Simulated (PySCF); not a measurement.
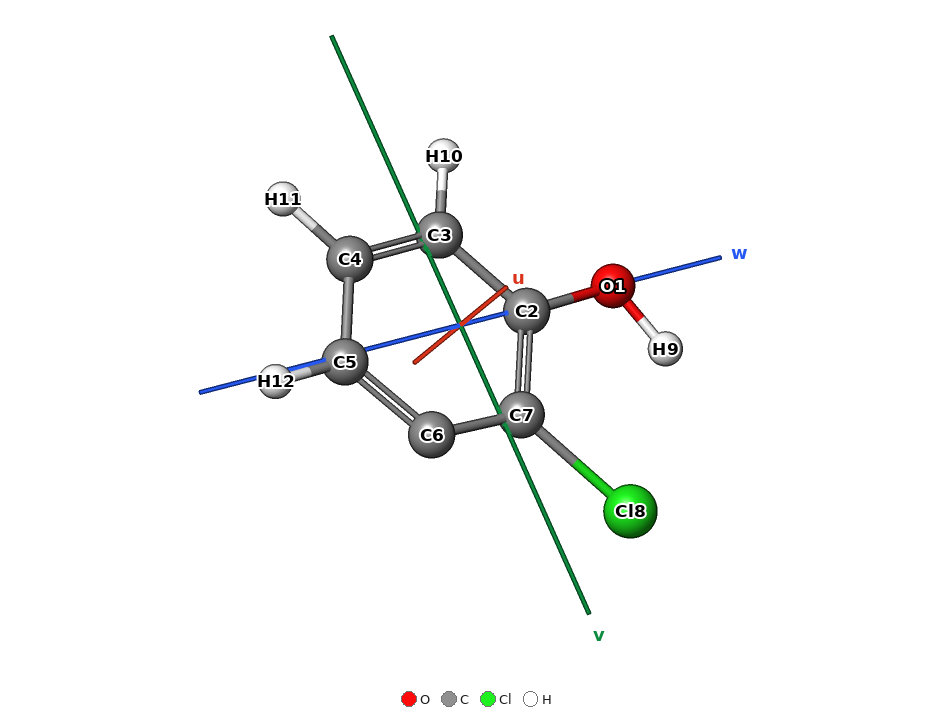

The lines u, v and w are the principal axes of the g tensor. State: neutral, doublet. The computed structure is the end point of a GFN2-xTB optimisation. No frequency run is at hand to confirm it as a minimum. Properties computed with UKS B3LYP, pcH-1 on C Cl H O, non-relativistic, mean-field spin-orbit, GIAO (PySCF 2.14.0).

**Along which axis does g lie farthest from the free-electron value?**

Along w (in the molecular plane, nearly parallel to the C3–C4 bond): the shift is −1536 ppm.

Give the principal values and shifts.

```
axis        g  shift (ppm)
   u  2.00158         −739
   v  2.00269          375
   w  2.00078        −1536
```

Timing: the PySCF run behind this (12 atoms in its input) took 64 s of wall time on one thread of Arm Neoverse V1, with a peak memory of 0.91 GiB. The host was shared with other jobs.
